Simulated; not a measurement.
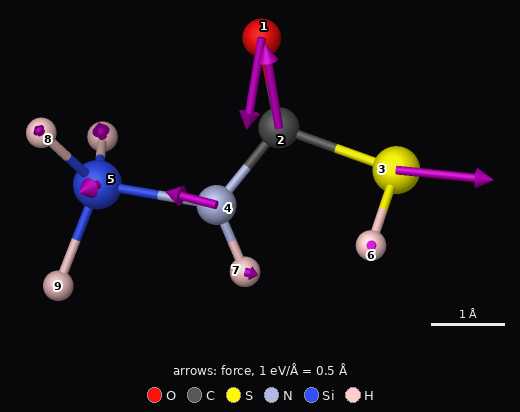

Starting geometry of CH$_{5}$NOSSi (coarse preliminary run) with the computed forces as purple arrows. A ball-and-stick model, seen at a tilt.

The start comes from a force field.

All numbers below come from an electronic-structure code, RKS PBE-D4/def2-SVP.

The input:
```yaml
crystal:
  periodic: [false, false, false]
  atoms:
    - {symbol: O, position_ang: [0.341600, -2.060200, 0.240400]}
    - {symbol: C, position_ang: [0.247300, -0.934100, 0.783000]}
    - {symbol: S, position_ang: [0.417400, -0.775300, 2.500300]}
    - {symbol: N, position_ang: [0.125700, 0.302500, 0.223400]}
    - {symbol: Si, position_ang: [-0.423100, 0.417400, -1.455500]}
    - {symbol: H, position_ang: [1.175100, 0.361700, 2.474100]}
    - {symbol: H, position_ang: [-0.157800, 1.072300, 0.823600]}
    - {symbol: H, position_ang: [0.718000, -0.002100, -2.323700]}
    - {symbol: H, position_ang: [-0.675900, 1.881500, -1.631300]}
    - {symbol: H, position_ang: [-1.685200, -0.315000, -1.631400]}
basis:
  gaussian: {orbitals: def2-SVP}
hamiltonian: {xc: pbe, dispersion: d4}
relax: {f_tol: 0.03, max_steps: 200}
```

Run as
```bash
dft run in.yaml --threads 4 --pin off --events-out ev --progress --plain --max-ram 10444MiB
```

Question: What follows when this structure is relaxed?

Answer: It isn't relaxed: the largest force vector, on S3, is 2.74 eV/Å. The final displacements have little in common with the starting forces (cosine between the two patterns 0.22). H6 moves most after the best rigid fit: 0.52 Å. Largest moves by element: H 0.52 Å, S 0.45 Å, O 0.23 Å, N 0.11 Å, C 0.09 Å, Si 0.04 Å. Some distances before and after: C2–S3 1.733 → 1.818 Å, O1–C2 1.254 → 1.221 Å, Si5–H10 1.470 → 1.498 Å, N4–Si5 1.770 → 1.791 Å. Bond angles that change, for instance: S3–C2–N4 109.4° → 118.5°, Si5–N4–H7 115.1° → 123.1°, O1–C2–N4 130.1° → 122.2°. Among other motions, groups turn about C2–S3 by about 40°. Over 9 geometry steps the energy falls by 0.474 eV. The largest force component goes from 2.7 to 0.0069 eV/Å.

Cost: the run behind this (10 atoms in its input) took 14 s of wall time on 4 threads of Arm Neoverse V1. The host was shared with other jobs. The program was a development build.
